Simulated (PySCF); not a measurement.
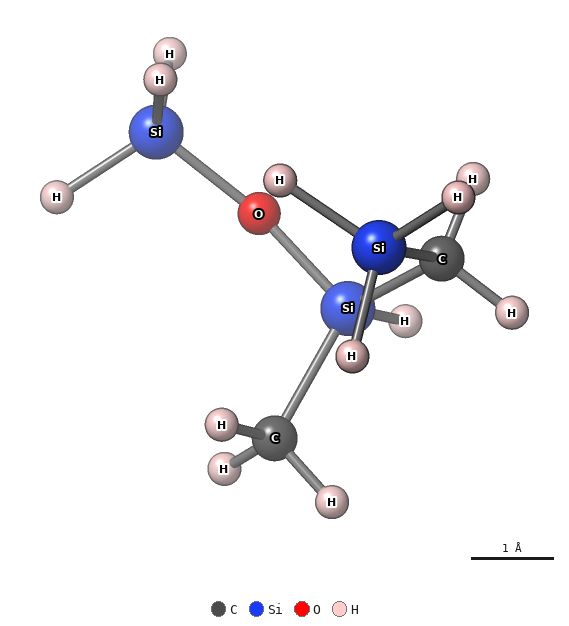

The input geometry (ball-and-stick view, seen at a tilt). Bond lengths as drawn: C–H 1.09 Å, C–Si 1.90 Å, H–Si 1.46 to 1.47 Å and O–Si 1.62 to 1.63 Å.

Run report: C2H12OSi3, NMR shielding calculation

C2H12OSi3, computed with GIAO PBE0/pcSseg-1 NMR shielding, non-relativistic, gas phase (PySCF 2.14.0).

The geometry comes from this level: GFN2-xTB. It belongs to a series of runs on one base structure; here: PBE0/pcSseg-1; guess sap. Figures and captions count atoms from 1; the log counts them from 0 in places.

**The input**
```
{"job": {"kind": "nmr", "xc": "PBE0", "basis": "pcSseg-1", "pop": false, "scf": {"guess": "sap"}}, "charge": 0, "multiplicity": 1}
C     -0.883094    -1.949003     0.005794
Si    -0.482449    -0.505496    -1.156145
C      1.381230    -0.136885    -1.181625
Si     2.219571     0.061302     0.509878
O     -1.274020     0.830156    -0.668853
Si    -1.845531     2.013506     0.270825
H     -0.334059    -2.843286    -0.271640
H     -0.627833    -1.709492     1.034341
H     -1.941223    -2.191003    -0.022268
H     -1.020168    -0.727753    -2.504588
H      1.540001     0.775864    -1.755961
H      1.886571    -0.931132    -1.730307
H      1.541951     1.068024     1.329465
H      2.224546    -1.221255     1.222869
H      3.614358     0.478634     0.311372
H     -2.437370     2.971580    -0.659846
H     -2.837390     1.427577     1.172558
H     -0.733851     2.594978     1.023434
```

The first line tells a small driver script what to run in PySCF; the rest is the geometry in Å.

Machine: 1 CPU thread, shared host.

Command:
```bash
OMP_NUM_THREADS=1 python <driver script> task.json out
```

**The program's output**
```
final grid: 133872 points
cycle   1  E = -1019.6646645232  dE =  4.712e+00  |g| = 4.287e+00  |ddm| = 2.491e+01
cycle   2  E = -995.1826757988  dE =  2.448e+01  |g| = 9.113e+00  |ddm| = 2.621e+01
cycle   3  E = -1025.5723613509  dE = -3.039e+01  |g| = 2.177e+00  |ddm| = 9.368e+00
cycle   4  E = -1026.1707174087  dE = -5.984e-01  |g| = 1.332e+00  |ddm| = 2.624e+00
cycle   5  E = -1026.5852406062  dE = -4.145e-01  |g| = 3.803e-01  |ddm| = 1.394e+00
cycle   6  E = -1026.6088462184  dE = -2.361e-02  |g| = 2.067e-01  |ddm| = 4.540e-01
cycle   7  E = -1026.6193678933  dE = -1.052e-02  |g| = 2.440e-02  |ddm| = 2.057e-01
cycle   8  E = -1026.6195110151  dE = -1.431e-04  |g| = 1.103e-02  |ddm| = 4.266e-02
cycle   9  E = -1026.6195399387  dE = -2.892e-05  |g| = 2.334e-03  |ddm| = 1.185e-02
cycle  10  E = -1026.6195412369  dE = -1.298e-06  |g| = 9.171e-04  |ddm| = 3.084e-03
cycle  11  E = -1026.6195414447  dE = -2.078e-07  |g| = 8.929e-05  |ddm| = 8.357e-04
cycle  12  E = -1026.6195414464  dE = -1.681e-09  |g| = 2.261e-05  |ddm| = 1.227e-04
cycle  13  E = -1026.6195414465  dE = -1.135e-10  |g| = 4.586e-06  |ddm| = 3.206e-05
converged SCF energy = -1026.6195414465

GIAO shielding tensors (ppm)
atom      isotropic    diamagn.    paramagn.     s11        s22        s33       span
  0 C      186.469     256.781     -70.312    177.766    188.599    193.041     15.274
  1 Si     354.869     880.588    -525.720    315.747    366.172    382.686     66.939
  2 C      190.662     259.997     -69.335    175.233    196.230    200.522     25.289
  3 Si     427.332     881.077    -453.745    404.354    409.471    468.170     63.816
  4 O      309.740     400.799     -91.059    231.612    340.499    357.111    125.499
  5 Si     393.561     880.548    -486.987    354.506    360.512    465.664    111.158
  6 H       31.870      31.251       0.619     27.378     29.471     38.759     11.381
  7 H       31.399      34.623      -3.225     27.565     30.160     36.471      8.907
  8 H       31.267      30.700       0.567     27.021     28.386     38.394     11.373
  9 H       26.325      29.207      -2.883     23.000     24.266     31.709      8.709
 10 H       31.544      32.482      -0.938     27.176     28.712     38.743     11.567
 11 H       32.128      31.393       0.735     27.615     28.780     39.990     12.375
 12 H       27.618      31.399      -3.782     23.713     27.122     32.018      8.304
 13 H       27.723      30.615      -2.892     24.081     26.735     32.352      8.271
 14 H       27.586      29.226      -1.640     23.960     25.153     33.646      9.687
 15 H       26.577      28.794      -2.217     22.948     24.647     32.136      9.188
 16 H       26.574      29.972      -3.398     22.986     25.065     31.670      8.684
 17 H       26.445      31.002      -4.557     22.357     26.225     30.754      8.396
```

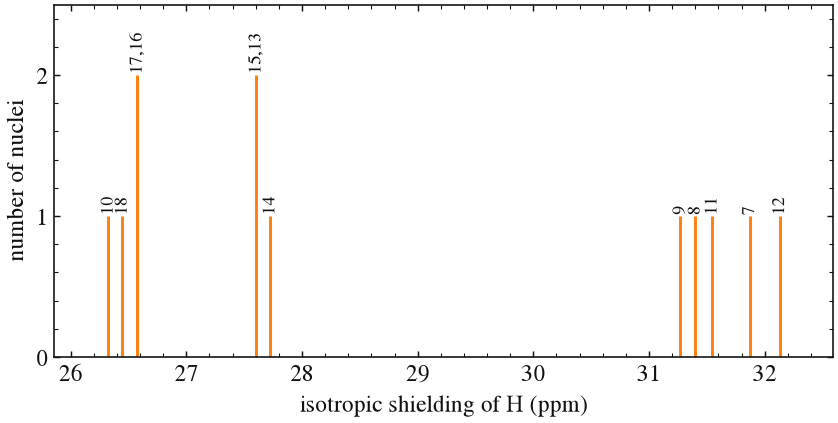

Isotropic shieldings of the hydrogen nuclei in this fixed geometry, labelled by atom number; shielding grows to the right, so chemical shift grows to the left. The least shielded is H10 (26.3 ppm), the most shielded H12 (32.1 ppm).

**Key numbers**

| quantity | value |
| --- | --- |
| outcome | converged |
| total energy | −1026.619541 hartree |
| HOMO | −8.15 eV |
| LUMO | 0.32 eV |
| dipole moment | 0.43 D |
| isotropic shielding, C | 186.5 to 190.7 ppm |
| isotropic shielding, Si | 354.9 to 427.3 ppm |
| isotropic shielding, O | 309.7 ppm |
| isotropic shielding, H | 26.3 to 32.1 ppm |
| wall time | 25 s |
| peak memory | 0.84 GiB |

**Notes**

Settings chosen away from the usual ones: PBE0/pcSseg-1; guess sap.

Hardware used: one thread of Arm Neoverse V2. The machine was shared with other jobs.
